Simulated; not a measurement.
# 67P₂O₅–33MgO (mol %) glass: a cell of the computed structure

A 67P₂O₅–33MgO (mol %) glass at 2.32 g/cm³. 80 atoms were held at 4000 K as a melt, then quenched to 300 K at 25 K/ps, with the pair potential of Pedone and co-workers (2006); the structure is a snapshot at 300 K. The frame is the periodic cell; solids at its faces reach over the edge.

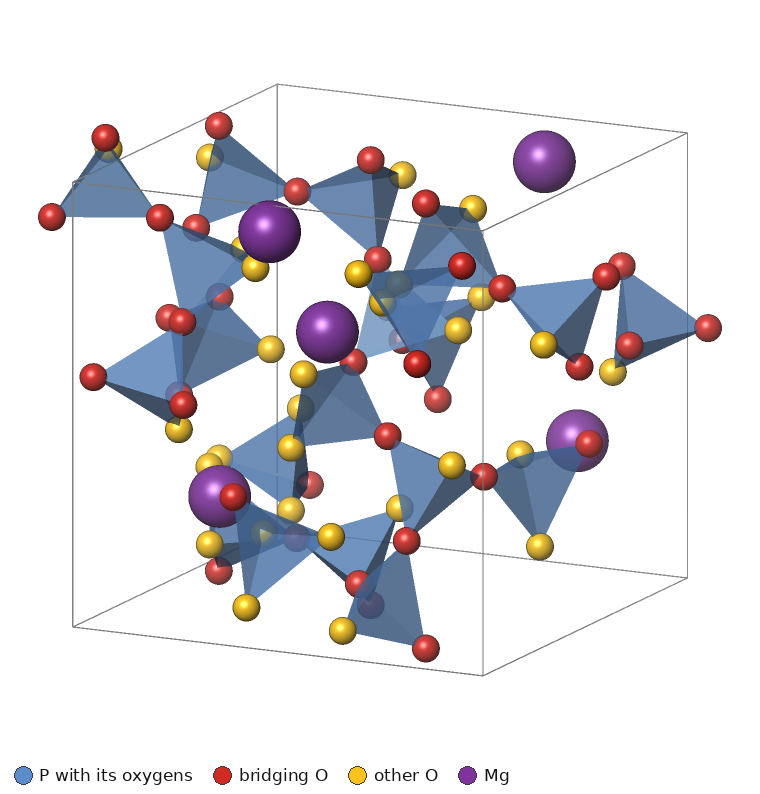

Each solid has a P atom inside and that atom's oxygens at its corners. 25 of the 55 oxygens (red) bridge: they belong to two or more such atoms. The other 30 (yellow) don't. Neighbouring polyhedra share one corner each, never an edge. From a yellow oxygen the nearest Mg is 2.8 Å away on average, from a red one 4.0 Å: Mg sits where the network is cut.

Cost of the run (SCF, PBE, MgP4O11, 80 atoms, k-mesh 1×1×1, cutoff 420 eV): 14 s of wall time on 4 threads of Arm Neoverse V2, shared host.
